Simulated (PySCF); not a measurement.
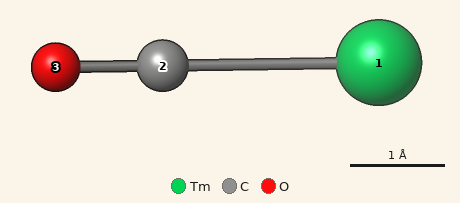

This is the input geometry for a relaxation of TmCO (charge +3). Style: ball-and-stick. Shown face on.

All numbers below come from RKS PBE0, Tm lcecp-1-SVP with ECP58, C def2-SVP, O def2-SVP; non-relativistic Hamiltonian with scalar-relativistic core potentials; density fitting in PySCF.

The input:
```
mol = gto.M(atom='''
Tm     0.00000    -0.00000    -0.42429
C      0.00000     0.00000     1.90331
O      0.00000     0.00000     3.05331''',
    basis={'Tm': 'lcecp-1-SVP', 'C': 'def2-SVP', 'O': 'def2-SVP'},
    ecp={'Tm': 'lcecp-1-SVP'},
    charge=3, spin=0)
mf = dft.RKS(mol, xc='PBE0')
mf.grids.atom_grid = (50, 194)  # f atoms: at least (60, 302), unpruned
mf = mf.density_fit()  # Tm AutoAux, C def2-universal-JKFIT, O def2-universal-JKFIT
mf.conv_tol = 1e-08; mf.max_cycle = 55
mf.kernel(dm0)
# quasi-Newton relaxation in Cartesian coordinates to a largest gradient under 0.00045 Eh/bohr, steps kept in the point group
```

Command:
```bash
OMP_NUM_THREADS=2 python run.py
```

What does the optimiser find from here?

After 6 geometry steps the energy has fallen by 23.4 kJ/mol. The largest force component goes from 6.7 to 0.001 eV/Å. The atom that moves furthest after the best rigid fit is Tm1 (0.11 Å). By element the largest moves are Tm 0.11 Å, C 0.07 Å, O 0.03 Å. Near-neighbour distances that change, for instance: Tm1–C2 2.328 → 2.510 Å, C2–O3 1.150 → 1.111 Å. Cost: 9.3 s on 2 threads of Arm Neoverse V1, with other jobs on the host, peak memory 0.44 GiB.

History of the run:

```json
{"step": "0", "E − E(0), kJ/mol": "0.00", "largest force component, eV/Å": "6.6608"}
{"step": "1", "E − E(0), kJ/mol": "-13.49", "largest force component, eV/Å": "2.6183"}
{"step": "2", "E − E(0), kJ/mol": "-17.73", "largest force component, eV/Å": "1.4163"}
{"step": "3", "E − E(0), kJ/mol": "-21.10", "largest force component, eV/Å": "0.6918"}
{"step": "4", "E − E(0), kJ/mol": "-23.20", "largest force component, eV/Å": "0.1491"}
{"step": "5", "E − E(0), kJ/mol": "-23.35", "largest force component, eV/Å": "0.0196"}
{"step": "6", "E − E(0), kJ/mol": "-23.36", "largest force component, eV/Å": "0.0010"}
```

Final geometry:

```xyz
3

Tm    0.0000    0.0000   -0.5326
C     0.0000    0.0000    1.9771
O     0.0000    0.0000    3.0878
```

After the run, drawn alike:

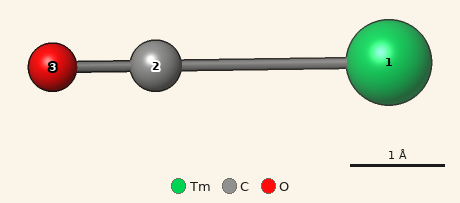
